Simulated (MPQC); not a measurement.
**NOF (nitrosyl fluoride): HF/def2-TZVPP**

What is the energy change on altering one bond length of NOF (nitrosyl fluoride) at HF/def2-TZVPP? 

The calculation is run with MPQC 2.3.1.

8 further runs of the same task are left out: 2 that didn't finish, 6 set aside as unsound or not needed.

### 1 The system as given

NOF: 3 atoms, total charge 0, spin state singlet. SMILES: `O=NF`. Geometry: relaxed at PBE0-D4/def2-TZVP.

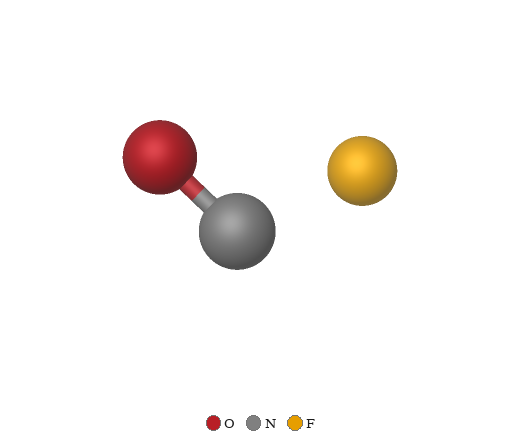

The structure, seen from a chosen angle (oxygen red, nitrogen grey, fluorine amber).

### 2 A single-point energy at HF/def2-TZVPP

mol.in

```
molecule<Molecule>: (
    symmetry = c1
    unit = angstrom
    { atoms geometry } = {
        O  [ 0.868350     0.242970     0.504740 ]
        N  [ 0.148930    -0.482540     0.029910 ]
        F  [ -1.017290     0.239580    -0.534650 ]
    }
)
basis<GaussianBasisSet>: (
    name = "def2-TZVPP"
    molecule = $:molecule
    basisdir = "."
    puream = yes
)
mpqc: (
    checkpoint = no
    savestate = no
    restart = no
    do_energy = yes
    do_gradient = no
    optimize = no
    mole<CLHF>: (
        molecule = $:molecule
        basis = $:basis
        total_charge = 0
        memory = 1000000000
        print_evals = yes
        print_npa = yes
        maxiter = 120
        value_accuracy = 1e-08
        guess_wavefunction<ExtendedHuckelWfn>: (
            molecule = $:molecule
            total_charge = 0
            multiplicity = 1
            basis<GaussianBasisSet>: (
                name = "STO-3G"
                molecule = $:molecule
            )
        )
    )
)
```

The basis set def2-TZVPP is read from a file made from the Basis Set Exchange's data (not shown).

Started as:

```
$ mpqc mol.in > mol.out
```

What it wrote:

```text
MPQC: Massively Parallel Quantum Chemistry
[...]
  CLSCF::init: total charge = 0
[...]
  nbasis = 93
[...]
  iter     1 energy = -225.9638927749 delta = 5.49576e-02
[...]
  LUMO is    13   A =   0.059938
  total scf energy = -228.7216465059
Value of the MolecularEnergy: -228.7216465059
[...]
      symmetry = c1
[...]
```

Wall time 18 s (1 thread of Arm Neoverse V1, shared host); peak memory 0.49 GiB.

### 3 The distorted shape at the same level

input.in

```
% FNO
molecule<Molecule>: (
  symmetry = c1
  unit = angstrom
  { atoms geometry } = {
    O  [ 1.801337      -0.334733       0.956393 ]
    N  [ 1.081917      -1.060243       0.481563 ]
    F  [ -1.017290       0.239580      -0.534650 ]
  }
)
basis<GaussianBasisSet>: (
  name = "def2-TZVPP"
  molecule = $:molecule
  basisdir = "."
  puream = yes
)
mpqc: (
  checkpoint = no
  savestate = no
  restart = no
  do_energy = yes
  do_gradient = no
  optimize = no
  mole<CLHF>: (
    molecule = $:molecule
    basis = $:basis
    total_charge = 0
    memory = 1000000000
    print_evals = yes
    print_npa = yes
    maxiter = 120
    value_accuracy = 1e-08
    guess_wavefunction<CLHF>: (
      molecule = $:molecule
      total_charge = 0
      memory = 1000000000
      value_accuracy = 1e-3
      basis<GaussianBasisSet>: (
        name = "STO-3G"
        molecule = $:molecule
      )
    )
  )
)
```

The basis set def2-TZVPP is read from a file made from the Basis Set Exchange's data (not shown).

Started as:

```
$ mpqc -o input.out input.in
```

What it wrote:

```text
MPQC: Massively Parallel Quantum Chemistry
[...]
      CLSCF::init: total charge = 0
[...]
      nbasis = 15
[...]
      iter     1 energy = -224.6908120428 delta = 5.95885e-01
[...]
  LUMO is    13   A =  -0.090045
  total scf energy = -228.5955032773
Value of the MolecularEnergy: -228.5955032773
[...]
      symmetry = c1
[...]
```

Wall time 13 s (1 thread of Arm Neoverse V1, shared host); peak memory 0.49 GiB.

### 4 What came out

Level: HF/def2-TZVPP.

| quantity | value |
| --- | --- |
| first shape: total energy | -228.72165 Eh |
| first shape: HOMO energy | -14.00 eV |
| first shape: LUMO energy | 1.63 eV |
| first shape: HOMO–LUMO gap | 15.63 eV |
| distorted shape: total energy | -228.59550 Eh |
| distorted shape: HOMO energy | -10.29 eV |
| distorted shape: LUMO energy | -2.45 eV |
| distorted shape: HOMO–LUMO gap | 7.84 eV |
| energy change with the N2–F3 bond stretched from 1.483 to 2.670 Å | 3.433 eV |

What this shows: One bond (distorted shape) is far stretched, which a spin-restricted single reference describes badly; a broken-symmetry solution may lie lower. With the N2–F3 bond stretched from 1.483 to 2.670 Å the energy rises by 3.43 eV (331 kJ/mol). The first shape isn't relaxed at this level, so the change isn't measured from a minimum. A restricted reference can't describe the breaking bond well at this length.
